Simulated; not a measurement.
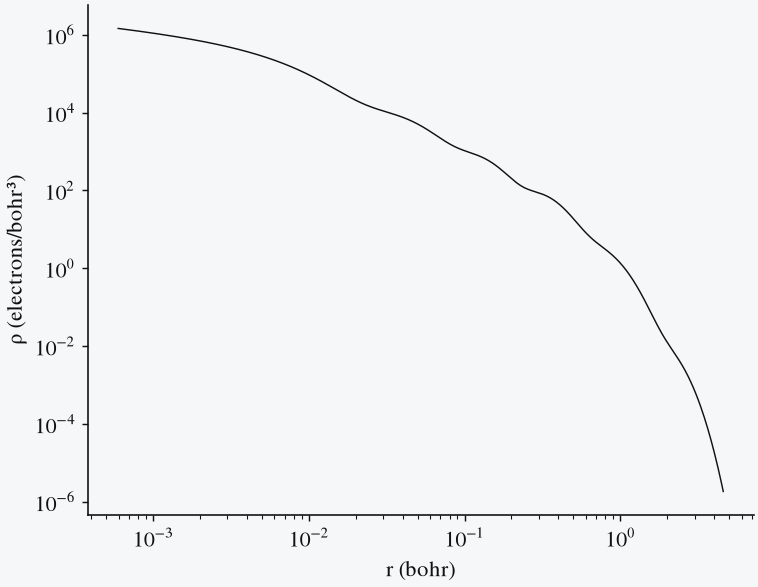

The Po¹¹⁺ ion; electrons: [Kr] 4d10 4f14 5s1.5 5p6 5d5 6d0.5 (5s: 1 up, 0.5 down, 5d: 5 up, 0 down, 6d: 0.5 up, 0 down). Computed with the in-house radial solver: scalar-relativistic Kohn-Sham, AM05, spin-polarised, spherical densities, finite nucleus.

```
Z 84
configuration [Kr] 4d10 4f14 5s1.5 5p6 5d5 6d0.5
relativity scalar-relativistic
functional am05,am05
spin polarised
nucleus finite rms 5.5628 fm
c 137.035999084
```

Launched within a batch that task.json describes:
```bash
python run_ks.py task.json out
```

The plot shows the electron density ρ(r) on a logarithmic scale.

**Read the plot.**

The density falls from 1.5×10⁶ electrons/bohr³ at the inner end (r = 0.00060 bohr) to 0.001 at r = 2.89 bohr, a common measure of the size of an atom or ion. The highest occupied orbital, 6d up (⟨r⟩ = 1.99 bohr, −106.8 eV), is also the most diffuse and sets the fall-off far out: over the last part drawn ln ρ falls by 4.0 per bohr, against 2√(−2ε) = 5.6 for the pure exponential. The steps in the slope mark the shells; the radial density has its minima at 0.020, 0.085 and 0.24 bohr.

Run time: the run behind this needed 0.27 s (wall time) on one thread of Arm Neoverse V2. The host was shared, so the time is rough.
